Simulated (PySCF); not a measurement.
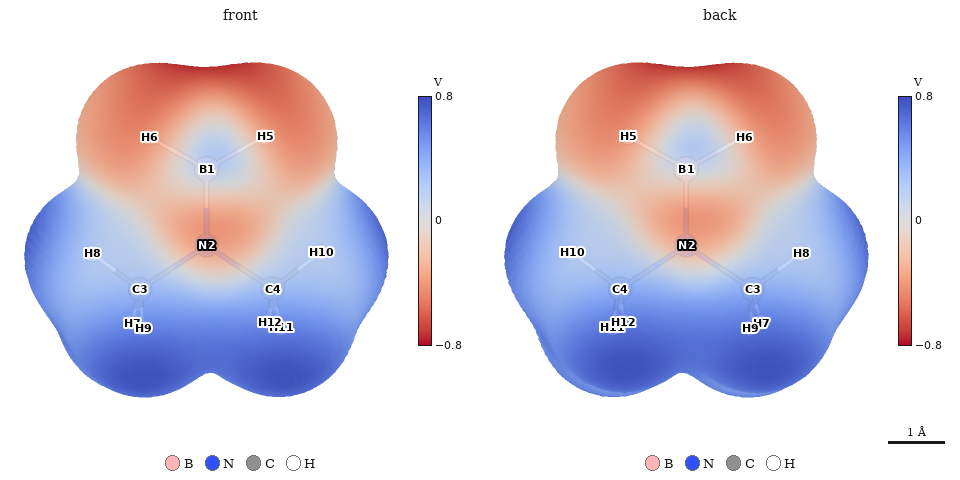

Figure. C2H8BN. The molecular electrostatic potential painted on the density surface at 0.002 e/bohr³, seen from the front and from behind; the colour scale runs from red (negative) to blue (positive).

Geometry: PBE0-D3(BJ)/def2-SVP.

Computed with PBE0/pcSseg-1, SCF density, gas phase, non-relativistic (PySCF).

```yaml
atoms:
  - { symbol: B, position_ang: [-0.5366, 1.2132, -0.1296] }
  - { symbol: N, position_ang: [0.2053, 0.1991, -0.7269] }
  - { symbol: C, position_ang: [1.6466, 0.1280, -0.6589] }
  - { symbol: C, position_ang: [-0.3923, -0.8844, -1.4722] }
  - { symbol: H, position_ang: [-1.7422, 1.1983, -0.2329] }
  - { symbol: H, position_ang: [0.0427, 2.0841, 0.4787] }
  - { symbol: H, position_ang: [1.9768, -0.8117, -0.1808] }
  - { symbol: H, position_ang: [2.0380, 0.9715, -0.0775] }
  - { symbol: H, position_ang: [2.0954, 0.1583, -1.6678] }
  - { symbol: H, position_ang: [-1.4836, -0.7766, -1.4832] }
  - { symbol: H, position_ang: [-0.0295, -0.8977, -2.5153] }
  - { symbol: H, position_ang: [-0.1397, -1.8621, -1.0240] }
```

Which sites attract a positive test charge, and which a negative one?

A positive charge is drawn to the negative regions and a negative charge to the positive ones. The most negative region (about −0.7 V) lies over H5, the most positive (about +0.8 V) over H7, H9, H11 and H12.

What dipole moment does the calculation give?

Its dipole moment is 2.12 D.

The PBE0/pcSseg-1 NMR shielding run behind this (12 atoms in its input) took 15 s on one thread of Intel Xeon at 2.7 GHz, with a peak memory of 0.54 GiB. The host was shared with other jobs.
